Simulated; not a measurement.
# Abstraction of H: GeH2(NH2)2 + CH4GaO2 → GeH2(NH)(NH2) + CH5GaO2

Species: GeH2(NH2)2, singlet; CH4GaO2 `C[O][Ga][OH]`, doublet; GeH2(NH)(NH2), doublet; CH5GaO2 `C[O][GaH][OH]`, singlet. A radical takes H: the energy is the difference in strength between the N–H bond broken and the Ga–H bond made.

Shapes, held fixed at every level: PBE0-D4/def2-TZVP. Flexible molecules stand in one conformer, not always the lowest. Programs: an electronic-structure code. Electronic energies: no zero-point or thermal term.

| level | kind | ΔE (kJ/mol) | less CCSD(T)/def2-TZVPP |
| --- | --- | --- | --- |
| HF/def2-TZVPP | Hartree–Fock | +85.7 | -36.8 |
| r2SCAN-D4/def2-TZVPP | meta-GGA | +123.7 | +1.2 |
| B3LYP-D4/def2-TZVPP | global hybrid | +127.6 | +5.1 |
| wB97M-V/def2-TZVPP | range-separated hybrid | +131.1 | +8.6 |
| wB97X-V/def2-TZVPP | range-separated hybrid | +120.2 | -2.3 |
| B2PLYP/def2-TZVPP | double hybrid | +130.6 | +8.1 |
| CCSD/def2-TZVPP | coupled cluster or CI | +117.3 | -5.2 |
| CCSD(T)/def2-TZVPP | coupled cluster or CI | +122.5 | 0.0 |

The highest level, CCSD(T)/def2-TZVPP, gives ΔE = +122.5 kJ/mol; the levels span +85.7 to +131.1. The column of differences is taken from that level and isn't an error. No measured value is set beside it here. Open shells run unrestricted. Relativity is left out for Ga, Ge. Outer-core shells of Ga, Ge are correlated in most correlated rows, in sets that cover them unevenly.

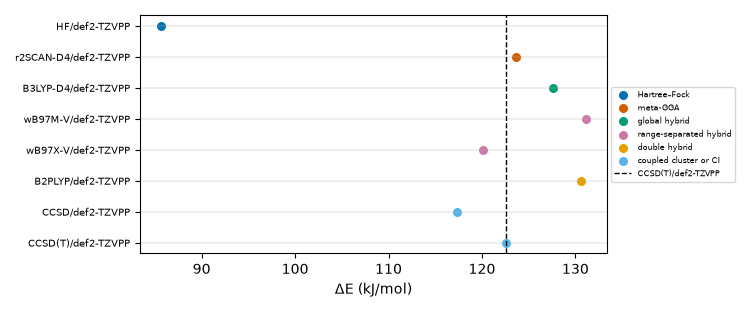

The values of the table, level by level.

Cost: 27 timed runs behind this (inputs of 8 to 9 atoms) took 1.6 s to 2.4 min of wall time each (median 7.5 s), on 2 to 4 threads of AMD EPYC 7R13 (where recorded), plus one NVIDIA H100 GPU for 3 of the runs. Some hosts and some GPUs were shared, so the times are rough. The program was a development build.
